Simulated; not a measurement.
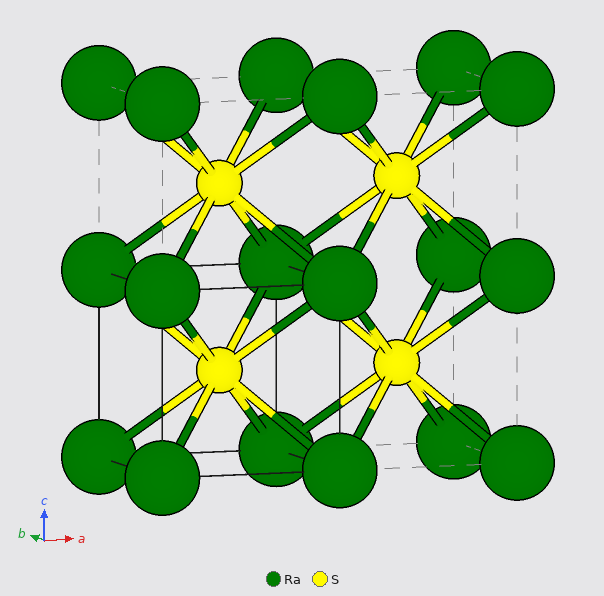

We look at a ball-and-stick model of the crystal slightly off an axis. The structure is repeated 2×1×2 times; solid lines mark one conventional unit cell.

RaS, space group Pm-3m (No. 221), a = 3.95 Å, b = 3.95 Å, c = 3.95 Å, α = 90.00°, β = 90.00°, γ = 90.00°.

All computed values are from DFT PBE, spin-orbit coupling, plane waves, PAW. Settings: plane waves up to 600 eV, a 6×6×6 grid in reciprocal space, Gaussian smearing of 0.05 eV, no moments seeded, so the run stays non-magnetic, spinor wavefunctions.

### Predict the gap.

A semiconductor at this level, with a gap of 1.80 eV on the k-mesh (the true edges may lie between mesh points, so the gap can be somewhat smaller).

### What pressure does the calculation give for this cell?

The computed pressure is -0.1 GPa, close to zero.

The structure comes from a structure type filled with these elements by a generator (whether the compound takes this form wasn't checked). Earlier steps of the study may have refined or changed the cell and positions. It went into a calculation with the program.

Timing: the PBE single point with spin-orbit coupling behind this (2 atoms in its input) took 8.8 s of wall time on 4 threads (processor not recorded). The program was a development build.
